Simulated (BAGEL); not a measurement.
**GeH3SCl (SMILES [SH][GeH2][Cl]) at HF/3-21G (density fitting with qzvpp-jkfit)**

What is the vertical ionisation energy of GeH3SCl at HF/3-21G (density fitting with qzvpp-jkfit)? 

Program for the calculation: BAGEL 1.2.2.

### 1 The molecule

GeH3SCl has 6 atoms, charge 0, and is taken as a singlet. As SMILES, `[SH][GeH2][Cl]`. The coordinates come from a PBE0-D4/def2-TZVP relaxation. This is one conformer, not always the lowest.

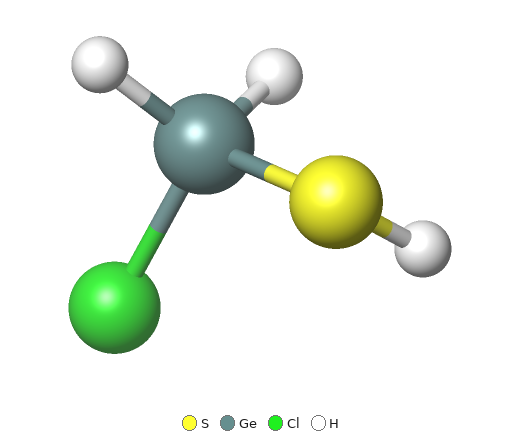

Viewed from a chosen angle; sulfur yellow, germanium teal, chlorine green, hydrogen white.

### 2 The energy at HF/3-21G (density fitting with qzvpp-jkfit)

calc.json reads:

```json
{ "bagel": [

{
  "title": "molecule",
  "basis": "3-21g",
  "df_basis": "qzvpp-jkfit",
  "angstrom": "true",
  "geometry": [
    { "atom": "S", "xyz": [   -1.173700,   -1.328000,   -0.086900 ] },
    { "atom": "Ge", "xyz": [    0.432700,    0.138800,    0.275500 ] },
    { "atom": "Cl", "xyz": [   -0.360100,    2.143100,    0.341600 ] },
    { "atom": "H", "xyz": [   -1.332800,   -0.975800,   -1.373400 ] },
    { "atom": "H", "xyz": [    1.461900,    0.131100,   -0.858600 ] },
    { "atom": "H", "xyz": [    1.014100,   -0.173200,    1.655700 ] }
  ]
},
{
  "title": "hf"
},
{
  "title": "print",
  "file": "orbitals.molden",
  "orbitals": "true"
}

]}
```

Command:

```
$ BAGEL_NUM_THREADS=1 BAGEL calc.json > calc.out
```

The program printed:

```text
* using 1 threads per process

  ===============================================================
  ===============================================================

  *** Geometry ***

  { "atom" : "S", "xyz" : [     -2.217972,     -2.509556,     -0.164217 ] },
  { "atom" : "Ge", "xyz" : [      0.817684,      0.262294,      0.520620 ] },
  { "atom" : "Cl", "xyz" : [     -0.680490,      4.049872,      0.645530 ] },
  { "atom" : "H", "xyz" : [     -2.518627,     -1.843995,     -2.595350 ] },
  { "atom" : "H", "xyz" : [      2.762591,      0.247743,     -1.622519 ] },
  { "atom" : "H", "xyz" : [      1.916371,     -0.327301,      3.128820 ] },

  Number of auxiliary basis functions:      576

  Since a DF basis is specified, we compute 2- and 3-index integrals:
    o Being stored without compression. Storage requirement is 0.013 GB

  Number of basis functions:       54
  Number of electrons      :       68

    * METHOD: MOLECULE                             0.45

  *** RHF ***

  === Nuclear Repulsion ===
   345.7382606894

      * DIIS with orbital gradients will be used.

  === RHF iteration (3-21g) ===
      0      -2919.92489132          0.00935880           0.11
      1      -2919.98150597          0.00302677           0.11
      2      -2919.98706430          0.00059523           0.11
      3      -2919.98738319          0.00010499           0.11
      4      -2919.98739920          0.00003139           0.10
      5      -2919.98740071          0.00000658           0.11
      6      -2919.98740076          0.00000124           0.11
      7      -2919.98740076          0.00000041           0.10
      8      -2919.98740076          0.00000015           0.10
      9      -2919.98740076          0.00000004           0.11
     10      -2919.98740076          0.00000001           0.10
    * SCF iteration converged.

    * Permanent dipole moment:
           (   -0.896349,     0.548720,     0.412387) a.u.

    * METHOD: HF                                   1.45

    * METHOD: PRINT                                0.01

  ===============================================================
```

Run time: 2.1 s. Hardware: 1 thread of Arm Neoverse N1, shared host; peak memory 0.1 GiB.

### 3 The doublet cation, same level

job.json reads:

```json
{ "bagel": [

{
  "title": "molecule",
  "basis": "3-21g",
  "df_basis": "qzvpp-jkfit",
  "angstrom": true,
  "geometry": [
    { "atom": "S", "xyz": [      -1.173700,      -1.328000,      -0.086900 ] },
    { "atom": "Ge", "xyz": [       0.432700,       0.138800,       0.275500 ] },
    { "atom": "Cl", "xyz": [      -0.360100,       2.143100,       0.341600 ] },
    { "atom": "H", "xyz": [      -1.332800,      -0.975800,      -1.373400 ] },
    { "atom": "H", "xyz": [       1.461900,       0.131100,      -0.858600 ] },
    { "atom": "H", "xyz": [       1.014100,      -0.173200,       1.655700 ] }
  ]
},

{ "title": "uhf", "charge": 1, "nopen": 1 },

{ "title": "print", "file": "orbitals.molden", "orbitals": true }

]}
```

Command:

```
$ BAGEL_NUM_THREADS=1 BAGEL job.json > job.out
```

The program printed:

```text
* using 1 threads per process

  ===============================================================
  ===============================================================

  *** Geometry ***

  { "atom" : "S", "xyz" : [     -2.217972,     -2.509556,     -0.164217 ] },
  { "atom" : "Ge", "xyz" : [      0.817684,      0.262294,      0.520620 ] },
  { "atom" : "Cl", "xyz" : [     -0.680490,      4.049872,      0.645530 ] },
  { "atom" : "H", "xyz" : [     -2.518627,     -1.843995,     -2.595350 ] },
  { "atom" : "H", "xyz" : [      2.762591,      0.247743,     -1.622519 ] },
  { "atom" : "H", "xyz" : [      1.916371,     -0.327301,      3.128820 ] },

  Number of auxiliary basis functions:      576

  Since a DF basis is specified, we compute 2- and 3-index integrals:
    o Being stored without compression. Storage requirement is 0.013 GB

  Number of basis functions:       54
  Number of electrons      :       68

    * METHOD: MOLECULE                             0.45

  *** Open-shell HF ***

  === Nuclear Repulsion ===
   345.7382606894

      * DIIS with orbital gradients will be used.

  === UHF iteration (3-21g) ===
      0      -2919.52767285          0.02123364           0.22
      1      -2919.61831454          0.00751958           0.21
      2      -2919.62863753          0.00314182           0.21
      3      -2919.63079183          0.00100409           0.21
      4      -2919.63148039          0.00035555           0.21
      5      -2919.63162342          0.00023430           0.21
      6      -2919.63169914          0.00017400           0.21
      7      -2919.63175766          0.00010394           0.21
      8      -2919.63177998          0.00003943           0.21
      9      -2919.63178400          0.00001683           0.21
     10      -2919.63178528          0.00000749           0.21
     11      -2919.63178559          0.00000336           0.21
     12      -2919.63178568          0.00000159           0.21
     13      -2919.63178571          0.00000068           0.21
     14      -2919.63178571          0.00000042           0.21
     15      -2919.63178571          0.00000030           0.21
     16      -2919.63178571          0.00000020           0.21
     17      -2919.63178571          0.00000014           0.21
     18      -2919.63178571          0.00000008           0.21
     19      -2919.63178571          0.00000004           0.21
     20      -2919.63178571          0.00000002           0.21
     21      -2919.63178571          0.00000001           0.21
    * SCF iteration converged.

    * S^2 (UHF) is 0.7568

    * Permanent dipole moment:
           (    0.257357,     2.296259,     0.920659) a.u.

    * METHOD: UHF                                  4.91

    * METHOD: PRINT                                0.02

  ===============================================================
```

Wall time 5.7 s (1 thread of Arm Neoverse N1, shared host); peak memory 0.1 GiB.

### 4 Summary of results

At HF/3-21G (density fitting with qzvpp-jkfit):

```
                                          quantity           value
                     singlet GeH3SCl: total energy  -2919.98740 Eh
                    singlet GeH3SCl: dipole moment          2.87 D
                      singlet GeH3SCl: HOMO energy       -11.04 eV
                      singlet GeH3SCl: LUMO energy         2.73 eV
                    singlet GeH3SCl: HOMO–LUMO gap        13.76 eV
                      doublet cation: total energy  -2919.63179 Eh
                              doublet cation: ⟨S²⟩           0.757
vertical ionisation energy (to the doublet cation)        9.677 eV
```

In words: The vertical ionisation energy comes to 9.68 eV (223 kcal/mol). −ε(HOMO) before ionisation, 11.04 eV, is 1.36 eV above this ionisation energy.
